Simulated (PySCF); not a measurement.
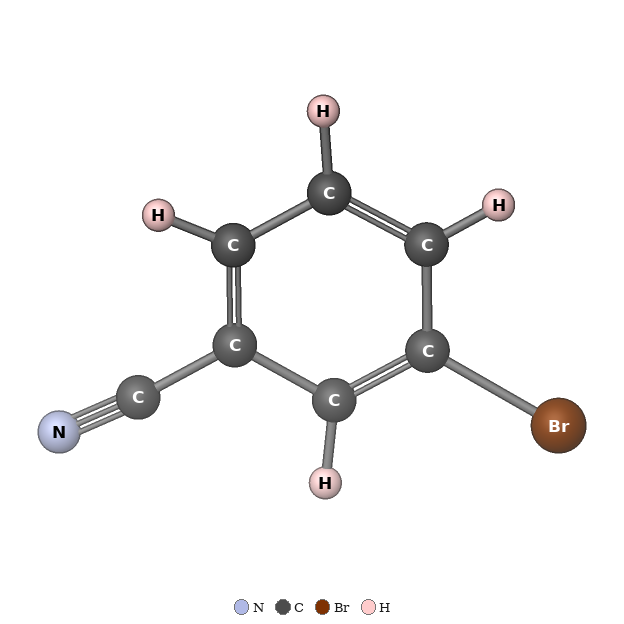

Orthographic view. Depth is shown by fading: the farther an atom, the more it takes the colour of the background. Geometry: a frame of a GFN2-xTB molecular-dynamics simulation, not a minimum.

### Write the InChI string.

InChI=1S/C7H4BrN/c8-7-3-1-2-6(4-7)5-9/h1-4H

The PBE0/pcSseg-1 NMR shielding run behind this (13 atoms in its input) needed 92 s of wall time on one thread (processor not recorded).
